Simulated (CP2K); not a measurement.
# CH5ClSi (SMILES [H][Si]([H])(C)Cl): MNDO

Aim: the vertical electron affinity of CH5ClSi at MNDO, from 2 runs. 

The calculation is run with CP2K 2026.2.

2 further runs of the same task are left out: 2 set aside as unsound or not needed.

### 1 The structure to begin with

CH5ClSi has 8 atoms, charge 0, and is taken as a singlet. SMILES: `[H][Si]([H])(C)Cl`. The coordinates come from a GFN2-xTB relaxation.

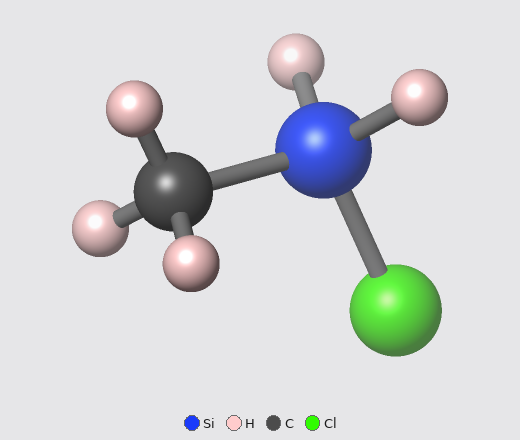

The structure, seen from a chosen angle (silicon blue, hydrogen pink, carbon dark grey, chlorine green).

### 2 Energy and gradient at MNDO

Input file gas.inp:

```
&GLOBAL
    PROJECT gas
    RUN_TYPE ENERGY_FORCE
    PRINT_LEVEL MEDIUM
&END GLOBAL

&FORCE_EVAL
    METHOD QS
    &DFT
        &QS
            METHOD MNDO
            EPS_DEFAULT 1.0E-10
            &SE
                &COULOMB
                    CUTOFF [angstrom] 50
                    RC_RANGE [angstrom] 0
                &END COULOMB
                &EXCHANGE
                    CUTOFF [angstrom] 50
                    RC_RANGE [angstrom] 0
                &END EXCHANGE
            &END SE
        &END QS
        &POISSON
            PERIODIC NONE
            POISSON_SOLVER ANALYTIC
        &END POISSON
        &SCF
            SCF_GUESS ATOMIC
            EPS_SCF 1.0E-06
            MAX_SCF 100
            ADDED_MOS 4
            &DIAGONALIZATION
                ALGORITHM STANDARD
            &END DIAGONALIZATION
            &MIXING
                METHOD DIRECT_P_MIXING
                ALPHA 0.4
            &END MIXING
        &END SCF
        &PRINT
            &MOMENTS
                PERIODIC F
                REFERENCE COM
                MAX_MOMENT 1
            &END MOMENTS
            &MO ON
                ENERGIES T
                OCCUPATION_NUMBERS T
                NDIGITS 6
                &EACH
                    QS_SCF 0
                &END EACH
                ADD_LAST NUMERIC
            &END MO
            &HIRSHFELD OFF
            &END HIRSHFELD
        &END PRINT
    &END DFT
    &SUBSYS
        &CELL
            ABC 13.3 14.1 13.2
            PERIODIC NONE
        &END CELL
        &COORD
            Si     0.468960    -0.673160     0.338110
            H      0.453620    -0.709260     1.799300
            H      1.839750    -0.727340    -0.165900
            C     -0.426760     0.866180    -0.309360
            H      0.029950     1.774000     0.072730
            H     -1.472500     0.872760    -0.012210
            H     -0.396070     0.915440    -1.395600
            Cl    -0.496950    -2.318630    -0.327070
        &END COORD
        &TOPOLOGY
            &CENTER_COORDINATES
            &END CENTER_COORDINATES
        &END TOPOLOGY
    &END SUBSYS
    &PRINT
        &FORCES ON
        &END FORCES
    &END PRINT
&END FORCE_EVAL
```

Command:

```sh
OMP_NUM_THREADS=1 cp2k.psmp gas.inp > gas.out
```

What it wrote:

```text
CP2K| version string:                                       CP2K version 2026.2
[...]
 GLOBAL| Method name                                                        CP2K
[...]
 GLOBAL| Run type                                                   ENERGY_FORCE
[...]
                             - Atoms:                                          8
[...]
                             - Spherical basis functions:                     17
[...]
 Number of electrons:                                                         20
[...]
     1 P_Mix/Diag. 0.40E+00    0.0     0.87130324       -19.6826030156 -1.97E+01
[...]
    16 DIIS/Diag.  0.78E-07    0.0     0.00000016       -23.6240723575 -3.67E-12
  *** SCF run converged in    16 steps ***
  Core-core repulsion energy [eV]:                            881.47474635584774
  Core Hamiltonian energy [eV]:                             -1020.82299535297102
  Two-electron integral energy [eV]:                        -1006.99090435308494
  Electronic energy [eV]:                                   -1524.31844752951361
  Total energy [eV]:                                         -642.84370117366575
  Atomic reference energy [eV]:                               640.65370825510809
  Heat of formation [kcal/mol]:                               -50.50244045121683
[...]
 SE_DIPOLE| Moment [Debye]         -1.11599039      -2.17602285      -0.76715771
 SE_DIPOLE| Derivative [a.u.]       0.00000000       0.00000000       0.00000000
 ENERGY| Total FORCE_EVAL ( QS ) energy [hartree]            -23.624072357451265
 FORCES| Atomic forces [hartree/bohr]
 FORCES|   Atom     x               y               z               |f|
 FORCES|      1  2.63736208E-02  5.59740463E-02  1.81167379E-02   6.44738546E-02
 FORCES|      2  2.44547612E-04  5.13166547E-04 -3.05031312E-02   3.05084276E-02
 FORCES|      3 -2.85832229E-02  8.54627326E-04  1.04631628E-02   3.04501034E-02
 FORCES|      4  2.14530380E-02 -3.92271673E-02  1.48851899E-02   4.71229495E-02
 FORCES|      5  7.36543026E-03  1.12028807E-02  6.15205039E-03   1.47513329E-02
 FORCES|      6 -1.26906405E-02 -1.01638561E-03  4.68753817E-03   1.35668128E-02
 FORCES|      7  1.34724275E-03 -6.06866117E-04 -1.30917326E-02   1.31748553E-02
 FORCES|      8 -1.55100160E-02 -2.76943019E-02 -1.07098153E-02   3.34997776E-02
 FORCES| Sum    -3.46944695E-17 -4.71844785E-16 -5.55111512E-17
 FORCES| Total atomic force                                       4.76364037E-16
[...]
```

Run time: 0.28 s. Hardware: 1 thread of Arm Neoverse V1, shared host.

### 3 The doublet anion, same level

Input file molecule.inp:

```
&global
  project molecule
  run_type ENERGY_FORCE
  print_level MEDIUM
&end global
&force_eval
  method QUICKSTEP
  &dft
    charge -1
    multiplicity 2
    spin_polarized T
    ! Quickstep
    &qs
      method MNDO
      eps_default 1.0E-10
      &se
        &coulomb
          cutoff [angstrom] 50
          rc_range [angstrom] 0
        &end coulomb
        &exchange
          cutoff [angstrom] 50
          rc_range [angstrom] 0
        &end exchange
      &end se
    &end qs
    &poisson
      periodic NONE
      poisson_solver ANALYTIC
    &end poisson
    &scf
      scf_guess ATOMIC
      eps_scf 1.0E-06
      max_scf 40
      &ot ON
        minimizer DIIS
        preconditioner FULL_ALL
      &end ot
      &outer_scf
        eps_scf 1.0E-06
        max_scf 10
      &end outer_scf
    &end scf
    &print
      &moments
        periodic F
        reference COM
        max_moment 1
      &end moments
      &mo_cubes
        nlumo 5
        nhomo -1
        write_cube F
      &end mo_cubes
      &hirshfeld OFF
      &end hirshfeld
    &end print
  &end dft
  &subsys
    ! box in angstrom
    &cell
      abc [angstrom] 13.3 14.1 13.2
      periodic NONE
    &end cell
    &coord
      Si     0.468960    -0.673160     0.338110
      H      0.453620    -0.709260     1.799300
      H      1.839750    -0.727340    -0.165900
      C     -0.426760     0.866180    -0.309360
      H      0.029950     1.774000     0.072730
      H     -1.472500     0.872760    -0.012210
      H     -0.396070     0.915440    -1.395600
      Cl    -0.496950    -2.318630    -0.327070
    &end coord
    &topology
      &center_coordinates
      &end center_coordinates
    &end topology
  &end subsys
  &print
    &forces ON
    &end forces
  &end print
&end force_eval
```

Command:

```sh
OMP_NUM_THREADS=1 cp2k.psmp molecule.inp > molecule.out
```

What it wrote:

```text
CP2K| version string:                                       CP2K version 2026.2
[...]
 GLOBAL| Method name                                                        CP2K
[...]
 GLOBAL| Run type                                                   ENERGY_FORCE
[...]
                             - Atoms:                                          8
[...]
                             - Spherical basis functions:                     17
[...]
 Number of electrons:                                                         11
[...]
     1 OT DIIS     0.15E+00    0.0     0.21658979       -20.4387450186 -2.04E+01
[...]
    12 OT DIIS     0.15E+00    0.0     0.00000076       -23.6155896805 -5.50E-10
  *** SCF run converged in    12 steps ***
  Core-core repulsion energy [eV]:                            881.47474635584774
  Core Hamiltonian energy [eV]:                             -1050.34225012666911
  Two-electron integral energy [eV]:                         -947.49074404721432
  Electronic energy [eV]:                                   -1524.08762215027627
  Total energy [eV]:                                         -642.61287579442842
  Atomic reference energy [eV]:                               640.65370825510809
  Heat of formation [kcal/mol]:                               -45.17948033076244
[...]
 SE_DIPOLE| Moment [Debye]         -0.05801576      -2.21042387      -0.01977532
 SE_DIPOLE| Derivative [a.u.]       0.00000000       0.00000000       0.00000000
 *** WARNING in qs_scf_post_se.F:140 :: Printing of MO cube files not ***
 *** implemented for Semi-Empirical method.                           ***
 ENERGY| Total FORCE_EVAL ( QS ) energy [hartree]            -23.615589680544478
 FORCES| Atomic forces [hartree/bohr]
 FORCES|   Atom     x               y               z               |f|
 FORCES|      1  2.04893860E-02  5.25840708E-02  1.39287483E-02   5.81283878E-02
 FORCES|      2  4.02486566E-03  6.70151576E-03 -1.95610191E-02   2.10652160E-02
 FORCES|      3 -1.69463081E-02  6.95053921E-03  1.02824088E-02   2.10051252E-02
 FORCES|      4  2.27414436E-02 -3.32018709E-02  1.57422568E-02   4.32129163E-02
 FORCES|      5  7.75102081E-03  1.56360217E-02  6.57891851E-03   1.86506211E-02
 FORCES|      6 -1.33146086E-02 -8.34463024E-04  5.13119838E-03   1.42935065E-02
 FORCES|      7  1.61035940E-03 -3.54683156E-04 -1.39482560E-02   1.40453872E-02
 FORCES|      8 -2.63561587E-02 -4.74811304E-02 -1.81542557E-02   5.72597751E-02
 FORCES| Sum     3.95516953E-16 -2.22044605E-16 -1.52655666E-16
 FORCES| Total atomic force                                       4.78582510E-16
[...]
```

Run time: 1.1 s. Hardware: 1 thread of Arm Neoverse V1, shared host.

### 4 Summary of results

Level: MNDO.

| quantity | value |
| --- | --- |
| singlet CH5ClSi: total energy | -23.62407 Eh |
| singlet CH5ClSi: dipole moment | 2.56 D |
| singlet CH5ClSi: HOMO energy | -11.53 eV |
| singlet CH5ClSi: LUMO energy | 0.40 eV |
| singlet CH5ClSi: HOMO–LUMO gap | 11.93 eV |
| singlet CH5ClSi: heat of formation at this unrelaxed shape | -50.5 kcal/mol |
| singlet CH5ClSi: largest force on an atom | 3.315 eV/Å |
| doublet anion: total energy | -23.61559 Eh |
| doublet anion: heat of formation at this unrelaxed shape | -45.2 kcal/mol |
| doublet anion: largest force on an atom | 2.989 eV/Å |
| vertical electron affinity (to the doublet anion) | -0.231 eV |

In words: The anion lies 0.23 eV (22.3 kJ/mol) above the neutral: the electron isn't bound at this level. The largest force (singlet CH5ClSi) is 3.32 eV/Å: the shape isn't a stationary point for this species at this level.
